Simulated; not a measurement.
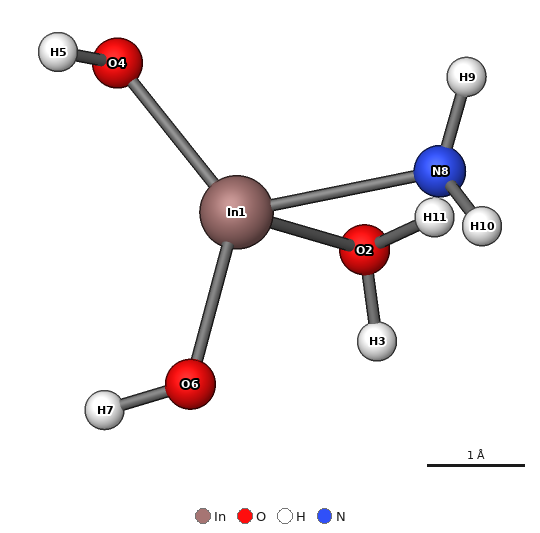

*The structure as given in the input (ball-and-stick view, seen at a tilt; atoms are numbered from 1 in the order of the input). Sticks mark near contacts.*

Bond lengths as drawn: H–N 1.03 Å, H–O 0.98 to 1.20 Å, In–N 2.19 Å and In–O 2.03 to 2.24 Å.

Molecular dynamics, with input and output: InNH6O3 (part 1 of 4)

- system: InNH6O3
- method: RKS PBE-D4/def2-SVP

It belongs to a series of runs on one base structure; here: dynamics from the highest image of the converged band. Figures and captions count atoms from 1; the log counts them from 0 in places.

## Log
```
Engine: dft, aarch64-unknown-linux-gnu
Functional definition: PBE
  parameter kappa = 0.804
  parameter beta = 0.06672455060314922
  exchange = pbe_x(kappa = kappa, mu = beta*pi^2/3)
  correlation = pbe_c(beta = beta)
1265 factors; their error is unknown
mean field evaluation 1: about -12866.2218 eV, gradient 1.1e2 eV
mean field evaluation 2: about -12758.6985 eV, gradient 2.3e2 eV
mean field evaluation 4: about -12887.7206 eV, gradient 3.0e1 eV
mean field evaluation 8: about -12889.5019 eV, gradient 4.1e-1 eV
mean field evaluation 16: about -12889.4640 eV, gradient 4.8e-5 eV
mean field -12889.46395329 eV, -473.6790634910 hartree, gradient 4.8e-5 eV, S^2 0.000000; 0 other end points of the search recorded, 0 dependent functions left out
the calculation of the forces begins
reference -12889.46400987 eV, -473.6790655701 hartree; 29, 29 occupied and 83, 83 virtual orbitals, 1265 factors
md step     0: t =     0.00 fs  T =   300.0 K  F+E_penalty+E_count = -12889.65295063 eV  E_kin = 0.349002 eV  conserved = -12889.30394864 eV  (28 SCF iters)
these checks for a lower state are left out or cut short: starts, cluster_reference, orbital_swaps, neighbouring_geometries, increment
1265 factors; their error is unknown
mean field -12889.45503524 eV, -473.6787357586 hartree, gradient 1.2e-5 eV, S^2 0.000000; 0 other end points of the search recorded, 0 dependent functions left out
the calculation of the forces begins
reference -12889.45509186 eV, -473.6787378396 hartree; 29, 29 occupied and 83, 83 virtual orbitals, 1265 factors
md step     1: t =     0.50 fs  T =   292.6 K  F+E_penalty+E_count = -12889.64410024 eV  E_kin = 0.340408 eV  conserved = -12889.30369217 eV  (32 SCF iters)
[... from here on the SCF iterations and repeated set-up lines of each step are left out, up to the last step ...]
md step     2: t =     1.00 fs  T =   273.1 K  F+E_penalty+E_count = -12889.62085120 eV  E_kin = 0.317716 eV  conserved = -12889.30313539 eV  (31 SCF iters)
md step     3: t =     1.50 fs  T =   248.6 K  F+E_penalty+E_count = -12889.59177391 eV  E_kin = 0.289264 eV  conserved = -12889.30251029 eV  (32 SCF iters)
md step     4: t =     2.00 fs  T =   227.4 K  F+E_penalty+E_count = -12889.56657882 eV  E_kin = 0.264521 eV  conserved = -12889.30205798 eV  (32 SCF iters)
md step     5: t =     2.50 fs  T =   215.2 K  F+E_penalty+E_count = -12889.55232168 eV  E_kin = 0.250380 eV  conserved = -12889.30194177 eV  (32 SCF iters)
md step     6: t =     3.00 fs  T =   213.7 K  F+E_penalty+E_count = -12889.55084053 eV  E_kin = 0.248659 eV  conserved = -12889.30218184 eV  (31 SCF iters)
md step     7: t =     3.50 fs  T =   219.9 K  F+E_penalty+E_count = -12889.55842049 eV  E_kin = 0.255765 eV  conserved = -12889.30265582 eV  (31 SCF iters)
md step     8: t =     4.00 fs  T =   227.4 K  F+E_penalty+E_count = -12889.56768607 eV  E_kin = 0.264524 eV  conserved = -12889.30316222 eV  (32 SCF iters)
md step     9: t =     4.50 fs  T =   229.8 K  F+E_penalty+E_count = -12889.57078481 eV  E_kin = 0.267292 eV  conserved = -12889.30349260 eV  (32 SCF iters)
md step    10: t =     5.00 fs  T =   222.8 K  F+E_penalty+E_count = -12889.56271195 eV  E_kin = 0.259226 eV  conserved = -12889.30348641 eV  (31 SCF iters)
md step    11: t =     5.50 fs  T =   206.9 K  F+E_penalty+E_count = -12889.54381570 eV  E_kin = 0.240723 eV  conserved = -12889.30309269 eV  (32 SCF iters)
md step    12: t =     6.00 fs  T =   187.4 K  F+E_penalty+E_count = -12889.52045361 eV  E_kin = 0.218007 eV  conserved = -12889.30244709 eV  (31 SCF iters)
md step    13: t =     6.50 fs  T =   172.6 K  F+E_penalty+E_count = -12889.50271738 eV  E_kin = 0.200839 eV  conserved = -12889.30187812 eV  (32 SCF iters)
md step    14: t =     7.00 fs  T =   169.9 K  F+E_penalty+E_count = -12889.49934783 eV  E_kin = 0.197613 eV  conserved = -12889.30173521 eV  (32 SCF iters)
md step    15: t =     7.50 fs  T =   180.8 K  F+E_penalty+E_count = -12889.51250308 eV  E_kin = 0.210380 eV  conserved = -12889.30212280 eV  (32 SCF iters)
md step    16: t =     8.00 fs  T =   200.6 K  F+E_penalty+E_count = -12889.53621252 eV  E_kin = 0.233400 eV  conserved = -12889.30281221 eV  (32 SCF iters)
md step    17: t =     8.50 fs  T =   220.3 K  F+E_penalty+E_count = -12889.55975954 eV  E_kin = 0.256326 eV  conserved = -12889.30343361 eV  (30 SCF iters)
md step    18: t =     9.00 fs  T =   231.7 K  F+E_penalty+E_count = -12889.57328099 eV  E_kin = 0.269555 eV  conserved = -12889.30372559 eV  (31 SCF iters)
md step    19: t =     9.50 fs  T =   230.6 K  F+E_penalty+E_count = -12889.57191928 eV  E_kin = 0.268295 eV  conserved = -12889.30362408 eV  (32 SCF iters)
md step    20: t =    10.00 fs  T =   218.2 K  F+E_penalty+E_count = -12889.55701166 eV  E_kin = 0.253800 eV  conserved = -12889.30321172 eV  (32 SCF iters)
md step    21: t =    10.50 fs  T =   199.6 K  F+E_penalty+E_count = -12889.53487667 eV  E_kin = 0.232223 eV  conserved = -12889.30265339 eV  (32 SCF iters)
md step    22: t =    11.00 fs  T =   182.3 K  F+E_penalty+E_count = -12889.51419952 eV  E_kin = 0.212048 eV  conserved = -12889.30215140 eV  (31 SCF iters)
md step    23: t =    11.50 fs  T =   172.7 K  F+E_penalty+E_count = -12889.50279309 eV  E_kin = 0.200896 eV  conserved = -12889.30189661 eV  (32 SCF iters)
md step    24: t =    12.00 fs  T =   174.2 K  F+E_penalty+E_count = -12889.50459948 eV  E_kin = 0.202606 eV  conserved = -12889.30199334 eV  (32 SCF iters)
md step    25: t =    12.50 fs  T =   185.4 K  F+E_penalty+E_count = -12889.51809484 eV  E_kin = 0.215695 eV  conserved = -12889.30240010 eV  (32 SCF iters)
md step    26: t =    13.00 fs  T =   201.2 K  F+E_penalty+E_count = -12889.53696732 eV  E_kin = 0.234029 eV  conserved = -12889.30293818 eV  (32 SCF iters)
md step    27: t =    13.50 fs  T =   214.5 K  F+E_penalty+E_count = -12889.55292892 eV  E_kin = 0.249566 eV  conserved = -12889.30336298 eV  (32 SCF iters)
md step    28: t =    14.00 fs  T =   220.1 K  F+E_penalty+E_count = -12889.55955312 eV  E_kin = 0.256095 eV  conserved = -12889.30345840 eV  (32 SCF iters)
md step    29: t =    14.50 fs  T =   217.0 K  F+E_penalty+E_count = -12889.55562826 eV  E_kin = 0.252496 eV  conserved = -12889.30313263 eV  (32 SCF iters)
md step    30: t =    15.00 fs  T =   209.7 K  F+E_penalty+E_count = -12889.54647275 eV  E_kin = 0.243966 eV  conserved = -12889.30250674 eV  (32 SCF iters)
md step    31: t =    15.50 fs  T =   206.3 K  F+E_penalty+E_count = -12889.54192749 eV  E_kin = 0.240010 eV  conserved = -12889.30191778 eV  (31 SCF iters)
md step    32: t =    16.00 fs  T =   214.4 K  F+E_penalty+E_count = -12889.55116805 eV  E_kin = 0.249426 eV  conserved = -12889.30174195 eV  (32 SCF iters)
md step    33: t =    16.50 fs  T =   236.4 K  F+E_penalty+E_count = -12889.57707795 eV  E_kin = 0.274957 eV  conserved = -12889.30212085 eV  (32 SCF iters)
md step    34: t =    17.00 fs  T =   267.6 K  F+E_penalty+E_count = -12889.61414069 eV  E_kin = 0.311279 eV  conserved = -12889.30286119 eV  (32 SCF iters)
md step    35: t =    17.50 fs  T =   298.9 K  F+E_penalty+E_count = -12889.65128819 eV  E_kin = 0.347677 eV  conserved = -12889.30361073 eV  (32 SCF iters)
md step    36: t =    18.00 fs  T =   320.8 K  F+E_penalty+E_count = -12889.67724205 eV  E_kin = 0.373152 eV  conserved = -12889.30409028 eV  (29 SCF iters)
md step    37: t =    18.50 fs  T =   327.3 K  F+E_penalty+E_count = -12889.68494036 eV  E_kin = 0.380771 eV  conserved = -12889.30416969 eV  (31 SCF iters)
md step    38: t =    19.00 fs  T =   317.9 K  F+E_penalty+E_count = -12889.67370480 eV  E_kin = 0.369877 eV  conserved = -12889.30382779 eV  (31 SCF iters)
md step    39: t =    19.50 fs  T =   297.8 K  F+E_penalty+E_count = -12889.64953206 eV  E_kin = 0.346395 eV  conserved = -12889.30313710 eV  (31 SCF iters)
md step    40: t =    20.00 fs  T =   276.3 K  F+E_penalty+E_count = -12889.62373014 eV  E_kin = 0.321422 eV  conserved = -12889.30230801 eV  (31 SCF iters)
md step    41: t =    20.50 fs  T =   264.5 K  F+E_penalty+E_count = -12889.60941930 eV  E_kin = 0.307726 eV  conserved = -12889.30169356 eV  (32 SCF iters)
md step    42: t =    21.00 fs  T =   270.3 K  F+E_penalty+E_count = -12889.61607144 eV  E_kin = 0.314427 eV  conserved = -12889.30164438 eV  (31 SCF iters)
md step    43: t =    21.50 fs  T =   294.0 K  F+E_penalty+E_count = -12889.64433451 eV  E_kin = 0.342067 eV  conserved = -12889.30226713 eV  (32 SCF iters)
md step    44: t =    22.00 fs  T =   327.7 K  F+E_penalty+E_count = -12889.68458336 eV  E_kin = 0.381277 eV  conserved = -12889.30330650 eV  (33 SCF iters)
md step    45: t =    22.50 fs  T =   358.1 K  F+E_penalty+E_count = -12889.72083920 eV  E_kin = 0.416564 eV  conserved = -12889.30427506 eV  (32 SCF iters)
md step    46: t =    23.00 fs  T =   372.6 K  F+E_penalty+E_count = -12889.73816695 eV  E_kin = 0.433446 eV  conserved = -12889.30472095 eV  (33 SCF iters)
md step    47: t =    23.50 fs  T =   365.5 K  F+E_penalty+E_count = -12889.72959195 eV  E_kin = 0.425144 eV  conserved = -12889.30444822 eV  (33 SCF iters)
md step    48: t =    24.00 fs  T =   340.0 K  F+E_penalty+E_count = -12889.69912803 eV  E_kin = 0.395519 eV  conserved = -12889.30360865 eV  (32 SCF iters)
md step    49: t =    24.50 fs  T =   306.7 K  F+E_penalty+E_count = -12889.65945745 eV  E_kin = 0.356820 eV  conserved = -12889.30263762 eV  (32 SCF iters)
md step    50: t =    25.00 fs  T =   277.9 K  F+E_penalty+E_count = -12889.62532920 eV  E_kin = 0.323321 eV  conserved = -12889.30200780 eV  (32 SCF iters)
md step    51: t =    25.50 fs  T =   261.8 K  F+E_penalty+E_count = -12889.60643823 eV  E_kin = 0.304514 eV  conserved = -12889.30192381 eV  (33 SCF iters)
md step    52: t =    26.00 fs  T =   259.6 K  F+E_penalty+E_count = -12889.60424786 eV  E_kin = 0.302017 eV  conserved = -12889.30223133 eV  (31 SCF iters)
md step    53: t =    26.50 fs  T =   267.7 K  F+E_penalty+E_count = -12889.61409808 eV  E_kin = 0.311474 eV  conserved = -12889.30262416 eV  (33 SCF iters)
md step    54: t =    27.00 fs  T =   280.9 K  F+E_penalty+E_count = -12889.62972260 eV  E_kin = 0.326822 eV  conserved = -12889.30290018 eV  (33 SCF iters)
md step    55: t =    27.50 fs  T =   295.2 K  F+E_penalty+E_count = -12889.64645003 eV  E_kin = 0.343416 eV  conserved = -12889.30303437 eV  (30 SCF iters)
md step    56: t =    28.00 fs  T =   308.4 K  F+E_penalty+E_count = -12889.66183397 eV  E_kin = 0.358739 eV  conserved = -12889.30309454 eV  (31 SCF iters)
md step    57: t =    28.50 fs  T =   319.5 K  F+E_penalty+E_count = -12889.67479226 eV  E_kin = 0.371653 eV  conserved = -12889.30313968 eV  (32 SCF iters)
md step    58: t =    29.00 fs  T =   328.0 K  F+E_penalty+E_count = -12889.68473683 eV  E_kin = 0.381557 eV  conserved = -12889.30317979 eV  (32 SCF iters)
md step    59: t =    29.50 fs  T =   333.6 K  F+E_penalty+E_count = -12889.69133677 eV  E_kin = 0.388139 eV  conserved = -12889.30319824 eV  (32 SCF iters)
md step    60: t =    30.00 fs  T =   336.5 K  F+E_penalty+E_count = -12889.69464862 eV  E_kin = 0.391455 eV  conserved = -12889.30319379 eV  (32 SCF iters)
md step    61: t =    30.50 fs  T =   336.8 K  F+E_penalty+E_count = -12889.69504177 eV  E_kin = 0.391847 eV  conserved = -12889.30319499 eV  (32 SCF iters)
md step    62: t =    31.00 fs  T =   334.8 K  F+E_penalty+E_count = -12889.69275205 eV  E_kin = 0.389527 eV  conserved = -12889.30322530 eV  (32 SCF iters)
md step    63: t =    31.50 fs  T =   330.3 K  F+E_penalty+E_count = -12889.68756808 eV  E_kin = 0.384309 eV  conserved = -12889.30325896 eV  (31 SCF iters)
md step    64: t =    32.00 fs  T =   323.2 K  F+E_penalty+E_count = -12889.67925859 eV  E_kin = 0.376032 eV  conserved = -12889.30322619 eV  (33 SCF iters)
md step    65: t =    32.50 fs  T =   314.2 K  F+E_penalty+E_count = -12889.66863180 eV  E_kin = 0.365560 eV  conserved = -12889.30307158 eV  (32 SCF iters)
md step    66: t =    33.00 fs  T =   305.6 K  F+E_penalty+E_count = -12889.65829901 eV  E_kin = 0.355469 eV  conserved = -12889.30283007 eV  (33 SCF iters)
md step    67: t =    33.50 fs  T =   300.3 K  F+E_penalty+E_count = -12889.65202406 eV  E_kin = 0.349374 eV  conserved = -12889.30265009 eV  (34 SCF iters)
md step    68: t =    34.00 fs  T =   300.6 K  F+E_penalty+E_count = -12889.65240590 eV  E_kin = 0.349707 eV  conserved = -12889.30269937 eV  (34 SCF iters)
md step    69: t =    34.50 fs  T =   305.5 K  F+E_penalty+E_count = -12889.65840264 eV  E_kin = 0.355409 eV  conserved = -12889.30299335 eV  (33 SCF iters)
md step    70: t =    35.00 fs  T =   311.0 K  F+E_penalty+E_count = -12889.66515547 eV  E_kin = 0.361807 eV  conserved = -12889.30334821 eV  (32 SCF iters)
md step    71: t =    35.50 fs  T =   312.2 K  F+E_penalty+E_count = -12889.66674156 eV  E_kin = 0.363204 eV  conserved = -12889.30353800 eV  (33 SCF iters)
md step    72: t =    36.00 fs  T =   306.2 K  F+E_penalty+E_count = -12889.65962921 eV  E_kin = 0.356161 eV  conserved = -12889.30346835 eV  (33 SCF iters)
md step    73: t =    36.50 fs  T =   293.2 K  F+E_penalty+E_count = -12889.64427602 eV  E_kin = 0.341075 eV  conserved = -12889.30320063 eV  (33 SCF iters)
md step    74: t =    37.00 fs  T =   276.4 K  F+E_penalty+E_count = -12889.62438748 eV  E_kin = 0.321528 eV  conserved = -12889.30285987 eV  (29 SCF iters)
md step    75: t =    37.50 fs  T =   260.1 K  F+E_penalty+E_count = -12889.60507541 eV  E_kin = 0.302527 eV  conserved = -12889.30254877 eV  (33 SCF iters)
md step    76: t =    38.00 fs  T =   248.4 K  F+E_penalty+E_count = -12889.59123212 eV  E_kin = 0.288917 eV  conserved = -12889.30231512 eV  (33 SCF iters)
md step    77: t =    38.50 fs  T =   244.5 K  F+E_penalty+E_count = -12889.58666338 eV  E_kin = 0.284492 eV  conserved = -12889.30217126 eV  (33 SCF iters)
md step    78: t =    39.00 fs  T =   250.7 K  F+E_penalty+E_count = -12889.59376019 eV  E_kin = 0.291627 eV  conserved = -12889.30213323 eV  (32 SCF iters)
md step    79: t =    39.50 fs  T =   267.3 K  F+E_penalty+E_count = -12889.61315732 eV  E_kin = 0.310908 eV  conserved = -12889.30224887 eV  (32 SCF iters)
md step    80: t =    40.00 fs  T =   292.6 K  F+E_penalty+E_count = -12889.64301989 eV  E_kin = 0.340445 eV  conserved = -12889.30257447 eV  (32 SCF iters)
md step    81: t =    40.50 fs  T =   322.5 K  F+E_penalty+E_count = -12889.67832287 eV  E_kin = 0.375222 eV  conserved = -12889.30310046 eV  (32 SCF iters)
md step    82: t =    41.00 fs  T =   350.3 K  F+E_penalty+E_count = -12889.71119556 eV  E_kin = 0.407510 eV  conserved = -12889.30368567 eV  (32 SCF iters)
md step    83: t =    41.50 fs  T =   368.8 K  F+E_penalty+E_count = -12889.73318564 eV  E_kin = 0.429094 eV  conserved = -12889.30409199 eV  (32 SCF iters)
md step    84: t =    42.00 fs  T =   373.7 K  F+E_penalty+E_count = -12889.73882346 eV  E_kin = 0.434695 eV  conserved = -12889.30412804 eV  (32 SCF iters)
md step    85: t =    42.50 fs  T =   365.0 K  F+E_penalty+E_count = -12889.72838544 eV  E_kin = 0.424613 eV  conserved = -12889.30377196 eV  (32 SCF iters)
md step    86: t =    43.00 fs  T =   348.1 K  F+E_penalty+E_count = -12889.70809652 eV  E_kin = 0.404937 eV  conserved = -12889.30315903 eV  (31 SCF iters)
md step    87: t =    43.50 fs  T =   331.3 K  F+E_penalty+E_count = -12889.68790943 eV  E_kin = 0.385402 eV  conserved = -12889.30250759 eV  (31 SCF iters)
md step    88: t =    44.00 fs  T =   323.1 K  F+E_penalty+E_count = -12889.67794064 eV  E_kin = 0.375841 eV  conserved = -12889.30209937 eV  (30 SCF iters)
md step    89: t =    44.50 fs  T =   328.3 K  F+E_penalty+E_count = -12889.68414102 eV  E_kin = 0.381946 eV  conserved = -12889.30219468 eV  (31 SCF iters)
md step    90: t =    45.00 fs  T =   345.5 K  F+E_penalty+E_count = -12889.70467579 eV  E_kin = 0.401881 eV  conserved = -12889.30279475 eV  (30 SCF iters)
md step    91: t =    45.50 fs  T =   366.7 K  F+E_penalty+E_count = -12889.73018268 eV  E_kin = 0.426628 eV  conserved = -12889.30355471 eV  (31 SCF iters)
md step    92: t =    46.00 fs  T =   382.4 K  F+E_penalty+E_count = -12889.74888368 eV  E_kin = 0.444833 eV  conserved = -12889.30405062 eV  (32 SCF iters)
md step    93: t =    46.50 fs  T =   385.7 K  F+E_penalty+E_count = -12889.75284650 eV  E_kin = 0.448756 eV  conserved = -12889.30409082 eV  (29 SCF iters)
md step    94: t =    47.00 fs  T =   375.9 K  F+E_penalty+E_count = -12889.74101256 eV  E_kin = 0.437257 eV  conserved = -12889.30375586 eV  (32 SCF iters)
md step    95: t =    47.50 fs  T =   356.7 K  F+E_penalty+E_count = -12889.71820959 eV  E_kin = 0.414962 eV  conserved = -12889.30324760 eV  (32 SCF iters)
md step    96: t =    48.00 fs  T =   334.7 K  F+E_penalty+E_count = -12889.69217611 eV  E_kin = 0.389421 eV  conserved = -12889.30275558 eV  (31 SCF iters)
md step    97: t =    48.50 fs  T =   316.5 K  F+E_penalty+E_count = -12889.67059350 eV  E_kin = 0.368181 eV  conserved = -12889.30241226 eV  (32 SCF iters)
md step    98: t =    49.00 fs  T =   306.6 K  F+E_penalty+E_count = -12889.65893403 eV  E_kin = 0.356643 eV  conserved = -12889.30229084 eV  (32 SCF iters)
md step    99: t =    49.50 fs  T =   306.8 K  F+E_penalty+E_count = -12889.65928130 eV  E_kin = 0.356889 eV  conserved = -12889.30239219 eV  (32 SCF iters)
md step   100: t =    50.00 fs  T =   316.1 K  F+E_penalty+E_count = -12889.67031382 eV  E_kin = 0.367677 eV  conserved = -12889.30263673 eV  (31 SCF iters)
md step   101: t =    50.50 fs  T =   331.5 K  F+E_penalty+E_count = -12889.68850365 eV  E_kin = 0.385592 eV  conserved = -12889.30291162 eV  (31 SCF iters)
md step   102: t =    51.00 fs  T =   349.5 K  F+E_penalty+E_count = -12889.70974666 eV  E_kin = 0.406566 eV  conserved = -12889.30318107 eV  (31 SCF iters)
md step   103: t =    51.50 fs  T =   366.5 K  F+E_penalty+E_count = -12889.72987581 eV  E_kin = 0.426345 eV  conserved = -12889.30353107 eV  (30 SCF iters)
md step   104: t =    52.00 fs  T =   377.8 K  F+E_penalty+E_count = -12889.74355752 eV  E_kin = 0.439540 eV  conserved = -12889.30401738 eV  (30 SCF iters)
md step   105: t =    52.50 fs  T =   377.7 K  F+E_penalty+E_count = -12889.74381129 eV  E_kin = 0.439383 eV  conserved = -12889.30442821 eV  (30 SCF iters)
md step   106: t =    53.00 fs  T =   361.9 K  F+E_penalty+E_count = -12889.72530763 eV  E_kin = 0.420987 eV  conserved = -12889.30432030 eV  (31 SCF iters)
md step   107: t =    53.50 fs  T =   332.8 K  F+E_penalty+E_count = -12889.69062471 eV  E_kin = 0.387161 eV  conserved = -12889.30346378 eV  (30 SCF iters)
md step   108: t =    54.00 fs  T =   301.6 K  F+E_penalty+E_count = -12889.65309549 eV  E_kin = 0.350820 eV  conserved = -12889.30227589 eV  (31 SCF iters)
md step   109: t =    54.50 fs  T =   282.6 K  F+E_penalty+E_count = -12889.63041396 eV  E_kin = 0.328796 eV  conserved = -12889.30161789 eV  (31 SCF iters)
md step   110: t =    55.00 fs  T =   283.9 K  F+E_penalty+E_count = -12889.63222477 eV  E_kin = 0.330245 eV  conserved = -12889.30197998 eV  (30 SCF iters)
md step   111: t =    55.50 fs  T =   300.9 K  F+E_penalty+E_count = -12889.65308930 eV  E_kin = 0.350089 eV  conserved = -12889.30300009 eV  (30 SCF iters)
md step   112: t =    56.00 fs  T =   321.1 K  F+E_penalty+E_count = -12889.67750931 eV  E_kin = 0.373600 eV  conserved = -12889.30390892 eV  (29 SCF iters)
md step   113: t =    56.50 fs  T =   332.5 K  F+E_penalty+E_count = -12889.69109469 eV  E_kin = 0.386861 eV  conserved = -12889.30423343 eV  (30 SCF iters)
md step   114: t =    57.00 fs  T =   330.1 K  F+E_penalty+E_count = -12889.68795471 eV  E_kin = 0.383966 eV  conserved = -12889.30398874 eV  (30 SCF iters)
```

Time and hardware: the PBE-D4/def2-SVP dynamics run behind this (11 atoms in its input) took 3.3 min of wall time on 4 threads of Arm Neoverse V2, with a peak memory of 0.16 GiB. Launch command: `dft run input.yaml --threads 4 --pin off --max-ram 5120MiB --backend cpu --events-out ev --progress --plain --runs-dir out`. The host was shared, and the program was a development build.
